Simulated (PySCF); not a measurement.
# Geometry relaxation, with input and output: NH$_{3}$

System: NH$_{3}$.
Method: RKS PBE0-D4/def2-TZVP, density fitting (PySCF 2.14.0).

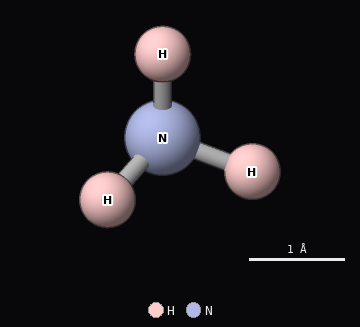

**Figure 1.** The input geometry (ball-and-stick view, seen at a tilt). Bond lengths as drawn: H–N 1.01 to 1.02 Å.

### The input
```python
import json, numpy as np
from pyscf import gto, scf, dft, mp, cc
EV, BOHR = 27.211386245988, 0.529177210903
mol = gto.M(atom="""
H 1.075296 0.941607 -0.809089
N 1.421639 0.943844 0.145977
H 1.542896 1.905735 0.436669
H 2.330419 0.496776 0.146178
""", basis="def2-tzvp", charge=0, spin=0, max_memory=7225, verbose=0)
def mean_field(mol, dm=None):
    mf = dft.RKS(mol, xc="pbe0").density_fit()
    mf.conv_tol = 1e-9; mf.grids.level = 4
    mf.kernel(dm0=dm)
    if not mf.converged: mf = mf.newton().run(mf.mo_coeff, mf.mo_occ)
    assert mf.converged
    return mf
def d4(mol):
    from pyscf.dispersion.dftd4 import DFTD4Dispersion
    real = gto.M(atom=[(mol.atom_pure_symbol(i), mol.atom_coord(i)) for i in range(4)], unit='B', charge=mol.charge, spin=None, basis='def2-svp', verbose=0)
    r = DFTD4Dispersion(real, xc="pbe0", atm=True).get_dispersion(grad=True); return r["energy"], r["gradient"]
def energy_and_gradient(mol, dm=None):
    mf = mean_field(mol, dm); e, g = d4(mol)
    return mf, (mf.e_tot + e) * EV, (mf.nuc_grad_method().kernel()[:4] + g) * EV / BOHR
out = {}
# rational-function steps on a BFGS-updated Hessian; the first Hessian (eV/A^2) comes from GFN2-xTB
H = np.load("h0.npy"); x = mol.atom_coords(unit="A").ravel(); dm = old = None; trust = 0.2; steps = []
for it in range(90):
    mol.set_geom_(x.reshape(-1, 3), unit="A"); mf, e, g = energy_and_gradient(mol, dm); g = g.ravel(); dm = mf.make_rdm1()
    print(f"relax step {it + 1}: E = {e:.6f} eV, largest force component {abs(g).max():.4f} eV/A", flush=True); steps.append([e, x.reshape(-1, 3).tolist(), (-g).reshape(-1, 3).tolist()])
    if abs(g).max() < 0.008: out['converged'] = True; break
    if old is not None:
        s, z = x - old[0], g - old[1]
        if s @ z > 1e-8: H = H + np.outer(z, z) / (s @ z) - np.outer(H @ s, H @ s) / (s @ H @ s)
        trust = max(0.03, trust / 2) if e > old[2] + 1e-4 else min(0.35, trust * 1.3)
    w, V = np.linalg.eigh(H); w = np.maximum(abs(w), 0.08); f = V.T @ g; M = np.diag(np.append(w, 0.0)); M[-1, :-1] = M[:-1, -1] = f
    dx = V @ (-f / (w - np.linalg.eigvalsh(M)[0])); big = np.linalg.norm(dx.reshape(-1, 3), axis=1).max(); dx *= min(1, trust / big)
    old = (x, g, e); x = x + dx
out.update(energy=e, forces=steps[-1][2], positions=steps[-1][1], steps=steps)
out['s2'] = mf.spin_square()[0]; out['nelec'] = mol.nelec
print(f"Total energy {out['energy']:.6f} eV, <S^2> {out['s2']:.4f}")
json.dump(out, open("out.json", "w"), default=float)
```

Run on 4 threads of AMD EPYC, 23 GiB of memory available, shared host.

Run as:
```bash
OMP_NUM_THREADS=4 python run.py
```

### What the program printed
```
relax step 1: E = -1537.807442 eV, largest force component 0.1782 eV/A
relax step 2: E = -1537.809270 eV, largest force component 0.0375 eV/A
relax step 3: E = -1537.809357 eV, largest force component 0.0051 eV/A
```

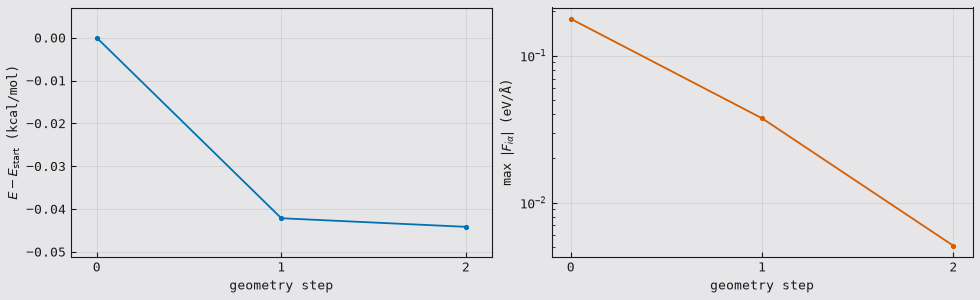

**Figure 2.** Progress of the relaxation, step by step (the first geometry is step 0 here and step 1 in the log). After 2 geometry steps the energy has fallen by 0.04 kcal/mol. Largest force component: 0.18 eV/Å at the start, 0.0051 eV/Å at the end. The atom that moves furthest after the best rigid fit is N2 (0.011 Å). By element the largest moves are N 0.011 Å, H 0.009 Å. (Atoms are counted from 1 in the order of the input.)

```
Total energy -1537.809357 eV, <S^2> 0.0000
```

### Trajectory as extended XYZ (Å, eV, eV/Å), 3 frames, from step=1 to step=3
```
4
Properties=species:S:1:pos:R:3:forces:R:3 step=1 energy=-1537.80744
H     1.0753    0.9416   -0.8091    0.1014   0.0526   0.1782
N     1.4216    0.9438    0.1460   -0.1033  -0.1000  -0.0907
H     1.5429    1.9057    0.4367    0.0339  -0.0277  -0.0688
H     2.3304    0.4968    0.1462   -0.0320   0.0751  -0.0186
4
Properties=species:S:1:pos:R:3:forces:R:3 step=2 energy=-1537.80927
H     1.0798    0.9457   -0.8050    0.0100   0.0053  -0.0130
N     1.4161    0.9383    0.1495   -0.0144  -0.0068   0.0375
H     1.5451    1.9024    0.4308    0.0058  -0.0085  -0.0129
H     2.3294    0.5016    0.1445   -0.0014   0.0100  -0.0116
4
Properties=species:S:1:pos:R:3:forces:R:3 step=3 energy=-1537.80936
H     1.0835    0.9482   -0.8063    0.0005  -0.0005   0.0031
N     1.4140    0.9365    0.1508   -0.0010  -0.0024  -0.0051
H     1.5441    1.9004    0.4319    0.0008   0.0024   0.0014
H     2.3291    0.5029    0.1436   -0.0003   0.0005   0.0006
```

### Summary

```csv
quantity,value
outcome,converged
total energy,−1537.8094 eV
largest force (length of the vector) at the end,0.006 eV/Å
wall time,3.1 s (CPU time 8.5 s)
peak memory,0.51 GiB
```
